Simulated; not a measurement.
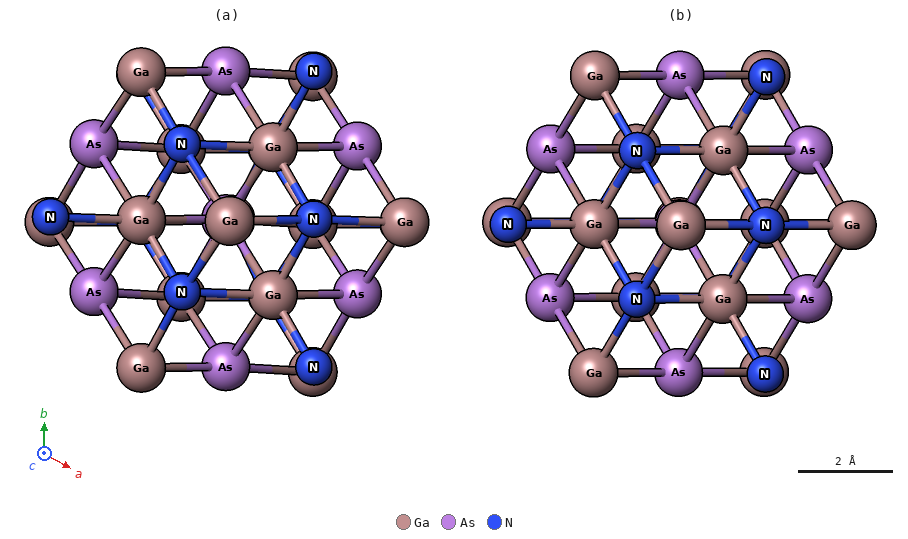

The structure of solid Ga3AsN2 (a generated structure, set up in P1) (coarse preliminary run) before (left) and after (right) a relaxation, at one scale.

Style: ball-and-stick. Shown: the atoms within 5.0 Å of the atom that moves most (axes of the cell of the calculation), along the c axis.

These are results of an electronic-structure code, DFT PBE, scalar-relativistic, plane waves, PAW, not measurements.

The input:
```yaml
crystal:
  lattice:
    - [3.2538885166, 0.0321077047, -0.0309782694]
    - [-1.5991381704, 2.7414860474, 0.0280660625]
    - [-0.1723209324, 0.080783901, 17.7816203817]
  atoms:
    - { symbol: Ga, position: [0.6569586997, 0.3094276546, 0.3851793656] }
    - { symbol: Ga, position: [0.6613082785, 0.3426097063, 0.889641723] }
    - { symbol: Ga, position: [0.0321356252, 1.0234392883, 0.2472376416] }
    - { symbol: Ga, position: [0.0251083599, 0.0099769715, 0.7486641748] }
    - { symbol: Ga, position: [0.3257097389, 0.6767791128, 0.1141215871] }
    - { symbol: Ga, position: [0.3540398999, 0.6758299287, 0.6134364834] }
    - { symbol: As, position: [-0.0041458737, 1.0096256677, 0.5074152864] }
    - { symbol: As, position: [-0.0370756391, -0.0289507403, -0.0013241456] }
    - { symbol: "N", position: [0.3051265225, 0.6394976576, 0.3213386038] }
    - { symbol: "N", position: [0.3312432797, 0.6665330322, 0.8225858078] }
    - { symbol: "N", position: [0.6842598152, 0.3277089642, 0.1762712378] }
    - { symbol: "N", position: [0.6653312932, 0.3475227563, 0.6754322343] }
basis:
  ecutwfc: 420
kpoints:
  mp_grid: { grid: [6, 6, 2] }
hamiltonian:
  xc: pbe
scf:
  occupations: { method: gaussian, width: 0.2 }
  lower_state_search: "off"
output:
  forces: true
  stress: true
  eigenvalues: true
relax:
  adjacent_minimum: "off"
  f_tol: 0.025
  max_steps: 60
  cell: { stress_tol: 0.25 }
```

Launched with:
```bash
dft run input.yaml --threads 1 --pin off --max-ram 2560MiB --backend cpu --events-out ev --progress --plain --runs-dir out
```

**What changed between the two?**

The atom that moves furthest relative to the cell is As7 (0.14 Å along [0 −2 −1]). By element the largest moves are As 0.14 Å, Ga 0.09 Å, N 0.08 Å. Cell: a 3.254 → 3.193 Å (−1.9 %), b 3.174 → 3.191 Å (+0.5 %), c 17.783 → 17.645 Å (−0.8 %), α 89.0° → 90.0°, β 91.1° → 90.1°, γ 119.7° → 120.0°. Volume −2.4 %. Some distances before and after: Ga1–As7 2.921 → 2.714 Å, Ga3–N9 2.455 → 2.275 Å, Ga1–As7 (another image) 2.887 → 2.719 Å, Ga6–N12 2.071 → 2.163 Å. Bond angles that change, for instance: Ga1–As7–Ga6 173.5° → 179.8°, As7–Ga6–N12 90.0° → 95.4°, As7–Ga1–N9 100.2° → 95.6°. Within 0.06 Å the space group is P1 at the start and P-3m1 at the end; at a tighter tolerance it can be lower. After 3 accepted moves (4 points after the start) the energy has fallen by 0.203 eV per cell of the calculation. The largest force component goes from 0.85 to 0.0067 eV/Å. Pressure: −2.04 GPa at the start and −0.03 GPa at the end. The SCF was repeated once at an unchanged geometry on a basis and grid sized afresh for the cell, which shifted the energy by 5.8 meV per cell of the calculation at most.

The PBE cell relaxation behind this (12 atoms in its input) took 7.5 min of wall time on one thread of Intel Xeon at 2.5 GHz (Skylake/Cascade Lake), with a peak memory of 0.68 GiB. The host was shared with other jobs. The program was a development build.
